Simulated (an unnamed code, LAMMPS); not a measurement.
# Electronic structure of liquid (Rb,Cs)F at 760 K (72 atoms), part 2 of 2

Aim: energy, forces, charges and density of states of liquid (Rb,Cs)F at 760 K (72 atoms) at a fixed geometry.

unnamed code; Kohn-Sham DFT, PBEsol, PAW (set soft_2), plane waves.

The cell: 18 Rb, 18 Cs and 36 F. The starting topology of bonds comes from the classical model. The ion parameters were fitted for water, not for melts. Only the Γ point is sampled, in a cell whose shortest periodic width is 13 Å. Spin–orbit coupling is left out.

So far. Step 3 (Plane-wave single point): The stored curve holds about 543 of the 576 electrons; the rest, give or take the few that broadening carries across the Fermi level, lie in deeper levels below its range.

## 3. Plane-wave single point (continued)

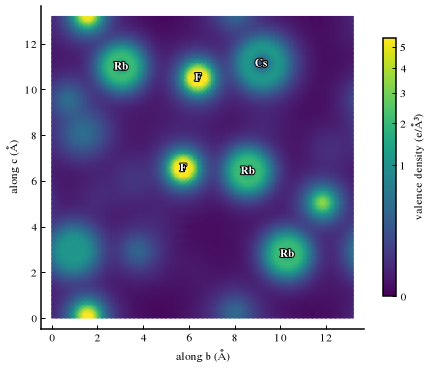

Valence density in the bc plane at fractional x = 0.686, with atoms of Rb and Cs and F within 0.2 Å of it. It is the smooth field of the valence electrons, not physical close to the nuclei. The map starts off the cell's origin, so that atoms lie inside it. The colour scale is stretched toward low values.

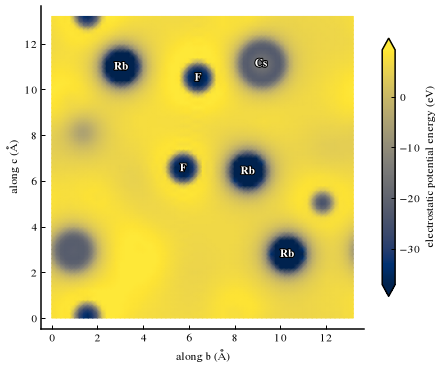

Electrostatic potential energy in the bc plane at fractional x = 0.686, with atoms of Rb and Cs and F within 0.2 Å of it. With pseudopotentials it is smooth inside the atoms' cores, unlike the true potential. The map starts off the cell's origin, so that atoms lie inside it.

Mean intrinsic-atomic-orbital charges: Cs +0.92, F -0.89, Rb +0.87 e. The largest share in the top eV of filled states is F p (96 % of the projected weight), and in the lowest eV of empty states Rb s (54 % of the projected weight).

## 4. Local order

Bonds and neighbours are counted at the geometry of the runs.

Density 3.34 g/cm³, 31.88 Å³ an atom.

Pair distribution functions g(r), in bins of 0.2 Å:

```csv
r (Å),total,F-F,F-Cs,F-Rb,Cs-Cs,Cs-Rb,Rb-Rb
2.40,0.06,0.00,0.00,0.24,0.00,0.00,0.00
2.60,1.43,0.00,2.64,3.07,0.00,0.00,0.00
2.80,2.55,0.00,5.03,5.19,0.00,0.00,0.00
3.00,1.70,0.00,3.47,3.30,0.00,0.00,0.00
3.20,0.83,0.13,1.67,1.25,0.00,0.26,0.53
3.40,0.77,0.48,1.25,0.88,0.95,0.49,0.00
3.60,0.87,1.08,0.21,0.77,0.90,1.50,1.73
3.80,0.78,1.35,0.39,0.09,1.55,1.17,1.20
4.00,1.03,2.02,0.18,0.18,1.41,1.93,1.76
4.20,1.20,2.09,0.24,0.16,3.79,1.91,1.59
4.40,0.83,1.81,0.29,0.21,1.15,0.86,1.18
4.60,1.02,1.94,0.66,0.20,1.07,1.46,1.04
4.80,0.95,0.85,0.31,0.85,1.46,1.73,2.19
5.00,1.06,1.02,0.79,0.79,1.54,1.58,1.81
5.20,1.14,1.10,1.05,1.03,1.26,1.14,1.87
5.40,0.92,0.92,1.06,0.87,0.78,0.86,0.78
5.60,1.14,1.03,1.13,1.34,0.73,1.17,1.08
5.80,0.89,0.50,1.50,1.14,0.34,0.42,0.50
6.00,1.08,0.74,1.36,1.69,1.11,0.55,0.00
6.20,0.95,0.80,1.44,1.06,0.43,0.51,0.59
6.40,0.97,0.69,1.27,1.41,0.69,0.55,0.28
```

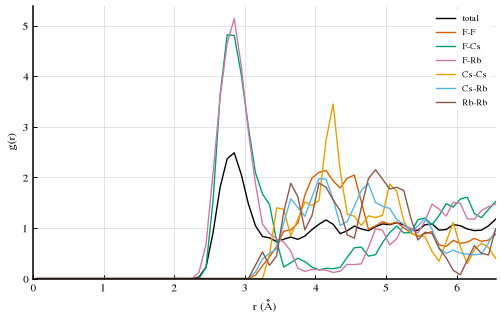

Pair distribution functions, lightly smoothed.

Bonds by pair of elements; cutoffs follow the first minimum of g(r), held within bounds set by covalent radii, and pairs that aren't listed don't count as bonded:

```csv
pair A-B,cutoff (Å),bonds,mean length (Å),spread (Å),shortest (Å),B about A,A about B
F-Cs,3.58,85,2.95,0.23,2.54,2.36,4.72
F-Rb,3.48,82,2.91,0.227,2.45,2.28,4.56
```

The cutoff for F-Rb falls short of the minimum of g(r), so counts run low and odd coordinations can be artefacts.

How many atoms have how many bonded neighbours:

```csv
element,mean,3,4,5,6
Cs,4.72,1,6,8,3
F,4.64,1,15,16,4
Rb,4.56,1,7,9,1
```

Bond angles, per cent of each kind in bins of 5°:

```csv
angle (°),F-Cs-F,Cs-F-Rb,F-Rb-F,Cs-F-Cs,Rb-F-Rb
60–65,1.2,1.3,0.0,1.2,1.4
65–70,2.4,1.3,2.7,2.4,0.0
70–75,4.3,4.4,4.0,6.1,5.6
75–80,7.3,8.8,7.3,8.5,9.7
80–85,11.0,6.9,10.0,9.8,15.3
85–90,12.2,10.1,6.7,12.2,6.9
90–95,6.1,8.8,14.7,12.2,6.9
95–100,8.5,8.8,6.7,4.9,1.4
100–105,7.9,5.0,8.7,6.1,5.6
105–110,6.1,4.4,4.7,8.5,8.3
110–115,3.0,8.2,5.3,3.7,5.6
115–120,4.9,1.3,4.7,4.9,4.2
120–125,3.0,3.1,3.3,6.1,4.2
125–130,1.8,3.8,2.7,1.2,9.7
130–135,3.0,3.1,2.7,1.2,1.4
135–140,2.4,1.3,3.3,0.0,0.0
140–145,2.4,1.3,2.0,6.1,2.8
145–150,1.2,2.5,1.3,0.0,4.2
150–155,1.2,1.3,2.7,1.2,2.8
155–160,3.7,7.5,2.7,1.2,0.0
160–165,3.0,3.8,2.0,1.2,1.4
165–170,0.6,1.9,0.7,0.0,1.4
170–175,1.8,1.3,0.0,1.2,1.4
175–180,0.6,0.0,1.3,0.0,0.0
```

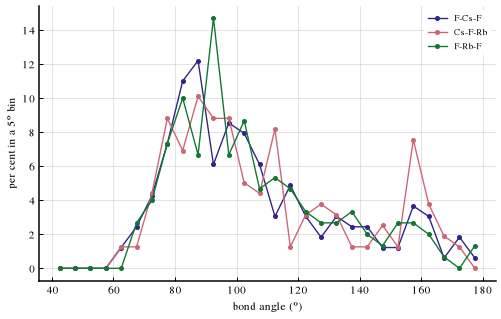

Distributions of the most common bond angles.

Bond angles (no mean is given where the spread exceeds 20°):

```csv
angle,count,mean (°),spread (°)
F-Cs-F,164,-,-
Cs-F-Rb,159,-,-
F-Rb-F,150,-,-
Cs-F-Cs,82,-,-
Rb-F-Rb,72,-,-
```

Bond length by coordination (bonds to H left out):

| element | coordination | atoms | mean bond length (Å) |
| --- | --- | --- | --- |
| Cs | 3 | 1 | 2.67 |
| Cs | 4 | 6 | 2.87 |
| Cs | 5 | 8 | 2.99 |
| Cs | 6 | 3 | 3 |
| F | 3 | 1 | 2.80 |
| F | 4 | 15 | 2.88 |
| F | 5 | 16 | 2.95 |
| F | 6 | 4 | 2.98 |
| Rb | 3 | 1 | 2.77 |
| Rb | 4 | 7 | 2.85 |
| Rb | 5 | 9 | 2.94 |
| Rb | 6 | 1 | 2.99 |

For some of the pairs, g(r) has its first main peak near 2.8 Å (F-Cs) and 2.8 Å (F-Rb).

A closer look about Rb1, which bears the longest force: 8 atoms, nearest first, numbered in the order of the input, with positions taken from that point.

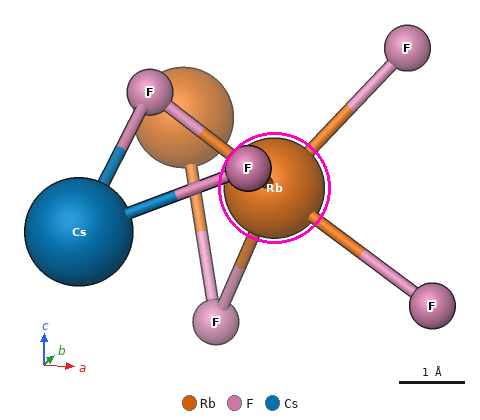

The atoms of the table, within 3.7 Å (arrows a, b, c point along x, y, z); some may hide others; the central atom is ringed.

```
atom      x      y      z  distance (Å)  bonds  intrinsic-atomic-orbital charge (e)     Fx     Fy  Fz (eV/Å)
 Rb1   0.00   0.00   0.00          0.00      5                                 0.86   1.11  -0.39      -0.37
 F64  -1.98  -0.22   1.43          2.45      5                                -0.89  -0.61   0.12      -0.04
 F53   0.28  -2.65   0.92          2.81      5                                -0.90  -0.01   0.18      -0.23
 F45  -1.20   1.12  -2.48          2.97      4                                -0.90  -0.30   0.16       0.42
 F68   1.81   1.10   2.14          3.01      5                                -0.89   0.01   0.43      -0.32
Rb18  -2.15   2.46   0.42          3.29      5                                 0.86  -0.10   0.25       0.34
 F46   2.82  -0.87  -1.47          3.30      5                                -0.89   0.29   0.25       0.26
Cs27  -2.41  -2.75  -0.29          3.66      5                                 0.92   0.02   0.23       0.16
```

The column of bonds counts only the pairs F-Cs within 3.58 Å, F-Rb within 3.48 Å; other neighbours, such as metal atoms beside each other in a compound, aren't counted, and periodic images can show an atom twice.

## 5. Results

| Property | Result |
| --- | --- |
| free energy per atom | -2602.0017 eV/atom |
| pressure | -0.6933 GPa |
| r.m.s. force component | 0.3014 eV/Å |
| gap (highest filled to lowest empty level) | 3.593 eV |
| wall time of the 1 DFT run | 15 s |

The highest filled and lowest empty levels differ by 3.59 eV (at Γ alone); a semilocal functional tends to put such gaps too low. In a disordered cell it changes from sample to sample and from frame to frame.

What to keep in mind: The force components of 0.30 eV/Å r.m.s. hold both thermal displacement and the mismatch between the potential that made the cell and DFT. The pressure of a single frame lacks the kinetic term.

What the underlying runs cost (CsRbF2, 72 atoms), on shared hosts:

| program | run | level | k-mesh | cutoff | hardware | wall time |
| --- | --- | --- | --- | --- | --- | --- |
| unnamed code | SCF and DOS | PBEsol | 1×1×1 | 420 eV | 8 threads of Arm Neoverse V2 | 15 s |

[Logs are printed without paths, hosts, clocks, repeated set-up lines and the standing remarks that a program may print on its own settings, such as how far it seeks lower states.]

[Hosts, paths, dates, database ids (printed as entryN), source tags and the programs' standing remarks are cut or masked in the printed files.]
